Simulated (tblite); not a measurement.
Relaxed scan, with input and output: C4H9F2NSi

The run: relaxed scan of C4H9F2NSi. Method and program: GFN2-xTB relaxed scan under a harmonic restraint, gas phase (tblite 0.8.0).

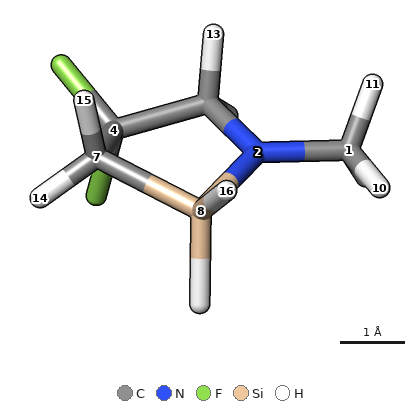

*The structure as given in the input (stick view, seen at a tilt; atoms are numbered from 1 in the order of the input).*

**Results in brief**

| quantity | value |
| --- | --- |
| outcome | converged |
| hardware | 1 CPU thread, shared host |
| wall time | 3.5 s |
| peak memory | 0.18 GiB |

**Input**
```
{"job": {"xc": "GFN2-xTB", "basis": "xTB", "coordinate": [["t", [7, 0, 2, 1], 0.3333333333333333], ["t", [0, 2, 7, 1], 0.3333333333333333], ["t", [2, 7, 0, 1], 0.3333333333333333]], "kind": "drive"}, "charge": 0, "multiplicity": 1}
C     -2.203061     0.428368    -0.032642
N     -0.799117     0.137381    -0.130499
C      0.012881     0.615276     0.961031
C      1.381403    -0.052908     0.853781
F      2.334968     0.716621     1.463163
F      1.373858    -1.212672     1.582514
C      1.715760    -0.353993    -0.587035
Si     0.017158    -0.787921    -1.319306
H     -2.644798    -0.042752     0.852003
H     -2.704223     0.048437    -0.918335
H     -2.371110     1.507971     0.033884
H     -0.437620     0.363249     1.928968
H      0.143334     1.705280     0.916429
H      2.463939    -1.139740    -0.635308
H      2.137955     0.542029    -1.035880
H     -0.171740    -0.233876    -2.661138
H     -0.256585    -2.228720    -1.281538
```

The first line tells a small driver script what to run in tblite; the rest is the geometry in Å.

Launch command:
```bash
OMP_NUM_THREADS=1 python <driver script> task.json out
```

**What the program printed**
```
point  coordinate     E/eV
  0      1.900     -743.20760
  1      1.300     -743.20754
  2      0.700     -743.20734
  3      0.100     -743.20698
  4     -0.500     -743.20693
  5     -1.100     -743.20646
  6     -1.600     -743.20601
  7     -2.300     -743.20549
```

Hardware: one thread of Intel Xeon at 2.5 GHz. The machine was shared with other jobs.
